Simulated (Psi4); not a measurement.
# Single-point calculation, with input and output: CN (charge +1)

The run: single-point calculation of CN, charge +1. Method and program: wB97M-V/def2-SVP, RKS (Psi4 1.11).

The geometry is that of the parent species in another charge or spin state. The geometry comes from this level: PBE0-D4/def2-TZVP.

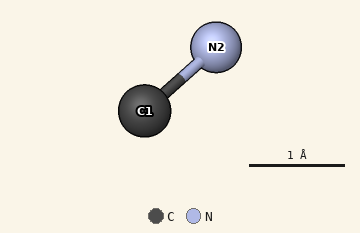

Figure 1. The input geometry (ball-and-stick view, seen at an oblique angle; atoms are numbered from 1 in the order of the input). Bond lengths as drawn: C–N 1.16 Å.

Summary

```json
{"quantity": "outcome", "value": "converged"}
{"quantity": "total energy", "value": "−92.053668 hartree"}
{"quantity": "basis functions", "value": "28"}
{"quantity": "HOMO", "value": "−23.92 eV"}
{"quantity": "LUMO", "value": "−16.19 eV"}
{"quantity": "hardware", "value": "1 thread of Intel Xeon @ 2.50GHz (Skylake/Cascade Lake), 64 GiB of memory available, shared host"}
{"quantity": "wall time", "value": "14 s"}
{"quantity": "peak memory", "value": "0.43 GiB"}
```

Input (cn.dat)
```
memory 1.6 GB

molecule system {
  1 1
  C      0.93654827    -0.30311207     0.48225811
  N     -0.93654827     0.30311207    -0.48225811
  units bohr
  symmetry c1
}

set basis def2-SVP
set puream true
set scf_type pk
set dft_radial_points 99
set dft_spherical_points 590

result, w = energy('wb97m-v', return_wfn=True)
```

Launched with:
```bash
psi4 cn.dat cn.out -n 1
```

What the program printed
```
Psi4 1.11 release

   => Loading Basis Set <=

    Name: DEF2-SVP
    Role: ORBITAL
    Keyword: BASIS

         ---------------------------------------------------------
                                   SCF
                              RKS Reference
                        1 Threads,   1525 MiB Core
         ---------------------------------------------------------

  ==> Geometry <==

    Molecular point group: c1
    Full point group: C_inf_v

    Geometry (in Bohr), charge = 1, multiplicity = 1:

       Center              X                  Y                   Z               Mass
    ------------   -----------------  -----------------  -----------------  -----------------
         C            0.000000000000    -0.000000000000     1.180602430711    12.000000000000
         N           -0.000000000000     0.000000000000    -1.011722794870    14.003074004430

  Running in c1 symmetry.

  Rotational constants: A = ************  B =      1.93823  C =      1.93823 [cm^-1]
  Rotational constants: A = ************  B =  58106.54239  C =  58106.54239 [MHz]
  Nuclear repulsion =   19.157741520241903

  Charge       = 1
  Multiplicity = 1
  Electrons    = 12
  Nalpha       = 6
  Nbeta        = 6

  ==> Algorithm <==

  SCF Algorithm Type is PK.
  DIIS enabled.
  MOM disabled.
  Fractional occupation disabled.
  Guess Type is SAD.
  Energy threshold   = 1.00e-06
  Density threshold  = 1.00e-06
  Integral threshold = 1.00e-12

  ==> Primary Basis <==

  Basis Set: DEF2-SVP
    Blend: DEF2-SVP
    Number of shells: 12
    Number of basis functions: 28
    Number of Cartesian functions: 30
    Spherical Harmonics?: true
    Max angular momentum: 2

  ==> DFT Potential <==

   => LibXC <=

    Version 7.1.2

   => Composite Functional: WB97M-V <=

    wB97M-V Hyb-GGA Exchange-Correlation Functional

    Deriv               =              1
    GGA                 =           TRUE
    Meta                =           TRUE

    Exchange Hybrid     =           TRUE
    MP2 Hybrid          =          FALSE

   => Exchange-Correlation Functionals <=

    1.0000   wB97M-V exchange-correlation functional

   => Exact (HF) Exchange <=

    0.8500            HF,LR [omega = 0.3000]
    0.1500               HF

   => LibXC Density Thresholds  <==

    XC_HYB_MGGA_XC_WB97M_V:  1.00E-13

   => VV10 Non-Local Parameters <=

    VV10 B              =     6.0000E+00
    VV10 C              =     1.0000E-02

   => Molecular Quadrature <=

    Radial Scheme          =       TREUTLER
    Pruning Scheme         =           NONE
    Nuclear Scheme         =       TREUTLER

    Blocking Scheme        =         OCTREE
    BS radius alpha        =              1
    Pruning alpha          =              1
    Radial Points          =             99
    Spherical Points       =            590
    Total Points           =         110354
    Total Blocks           =            912
    Max Points             =            256
    Max Functions          =             28
    Weights Tolerance      =       1.00E-15

  ==> Integral Setup <==

  Using in-core PK algorithm.
   Calculation information:
      Number of atoms:                   2
      Number of AO shells:              12
      Number of primitives:             24
      Number of atomic orbitals:        30
      Number of basis functions:        28

      Integral cutoff                 1.00e-12
      Number of threads:                 1

  Performing in-core PK
  Using 247863 doubles for integral storage.
  We computed 3081 shell quartets total.
  Whereas there are 3081 unique shell quartets.

  Computing range-separated integrals for PK
  We computed 3081 wK shell quartets total.
  Whereas there are 3081 wK unique shell quartets.

  ==> DiskJK: Disk-Based J/K Matrices <==

    J tasked:                  Yes
    K tasked:                  Yes
    wK tasked:                 Yes
    Omega:               3.000E-01
    Memory [MiB]:              927
    Schwarz Cutoff:          1E-12

  Cached 100.0% of DFT collocation blocks in 0.212 [GiB].

  Minimum eigenvalue in the overlap matrix is 8.6718086505E-03.
  Reciprocal condition number of the overlap matrix is 2.5798087420E-03.
    Using symmetric orthogonalization.

  ==> Pre-Iterations <==

  SCF Guess: Superposition of Atomic Densities via on-the-fly atomic UHF (no occupation information).

   -------------------------
    Irrep   Nso     Nmo
   -------------------------
     A         28      28
   -------------------------
    Total      28      28
   -------------------------

  ==> Iterations <==

                        Total Energy        Delta E     RMS |[F,P]|

   @RKS iter SAD:   -91.86419144929634   -9.18642e+01   0.00000e+00
   @RKS iter   1:   -91.86370645960424    4.84990e-04   2.05628e-02 ADIIS/DIIS
   @RKS iter   2:   -90.55399378685230    1.30971e+00   6.25917e-02 ADIIS/DIIS
   @RKS iter   3:   -91.99411096652098   -1.44012e+00   1.35238e-02 ADIIS/DIIS
   @RKS iter   4:   -92.05234597999133   -5.82350e-02   1.66832e-03 ADIIS/DIIS
   @RKS iter   5:   -92.05343915412566   -1.09317e-03   5.56468e-04 ADIIS/DIIS
   @RKS iter   6:   -92.05362050117522   -1.81347e-04   1.77243e-04 ADIIS/DIIS
   @RKS iter   7:   -92.05366104754006   -4.05464e-05   5.08493e-05 DIIS
   @RKS iter   8:   -92.05366770739181   -6.65985e-06   8.67404e-06 DIIS
   @RKS iter   9:   -92.05366779114848   -8.37567e-08   4.69332e-07 DIIS
  Energy and wave function converged.

  ==> Post-Iterations <==

   Electrons on quadrature grid:
      Ntotal   =   12.0000000036 ; deviation = 3.634e-09

    Orbital Energies [Eh]
    ---------------------

    Doubly Occupied:

       1A    -15.029578     2A    -10.946371     3A     -1.471587
       4A     -0.937183     5A     -0.878892     6A     -0.878892

    Virtual:

       7A     -0.595053     8A     -0.275761     9A     -0.275761
      10A      0.035827    11A      0.144686    12A      0.225813
      13A      0.225813    14A      0.396006    15A      0.492316
      16A      0.553700    17A      0.553700    18A      0.747784
      19A      1.284235    20A      1.284235    21A      1.294141
      22A      1.294141    23A      1.929375    24A      1.929377
      25A      2.020289    26A      2.495711    27A      2.495711
      28A      2.878719

    Final Occupation by Irrep:
              A
    DOCC [     6 ]
    NA   [     6 ]
    NB   [     6 ]

  @RKS Final Energy:   -92.05366779114848

   => Energetics <=

    Nuclear Repulsion Energy =             19.1577415202419026
    One-Electron Energy =                -156.7927835425790306
    Two-Electron Energy =                  54.0103938594402493
    DFT Exchange-Correlation Energy =      -8.4803457843575316
    Empirical Dispersion Energy =           0.0000000000000000
    VV10 Nonlocal Energy =                  0.0513261561059432
    Total Energy =                        -92.0536677911484560

Computation Completed

Properties will be evaluated at   0.000000,   0.000000,   0.000000 [a0]

Properties computed using the SCF density matrix

 Multipole Moments:

 ------------------------------------------------------------------------------------
     Multipole            Electronic (a.u.)      Nuclear  (a.u.)        Total (a.u.)
 ------------------------------------------------------------------------------------

 L = 1.  Multiply by 2.5417464519 to convert [e a0] to [Debye]
 Dipole X            :          0.0000000            0.0000000            0.0000000
 Dipole Y            :         -0.0000000           -0.0000000           -0.0000000
 Dipole Z            :          0.8645075            0.0015550            0.8660625
 Magnitude           :                                                    0.8660625

 ------------------------------------------------------------------------------------

	total time  =         13 seconds =       0.22 minutes

    Psi4 run time: 0:00:12.66
```

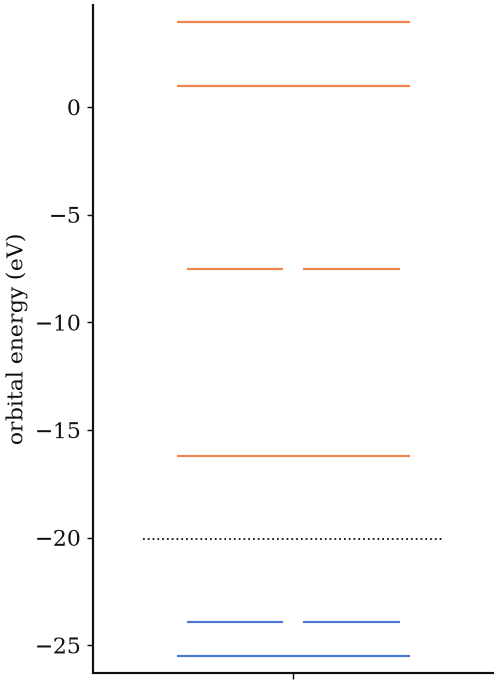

Figure 2. Orbital energies near the frontier; the dotted line parts filled from empty levels, and levels within 0.02 eV of each other stand side by side. Highest filled −23.92 eV, lowest empty −16.19 eV, 7.73 eV apart.
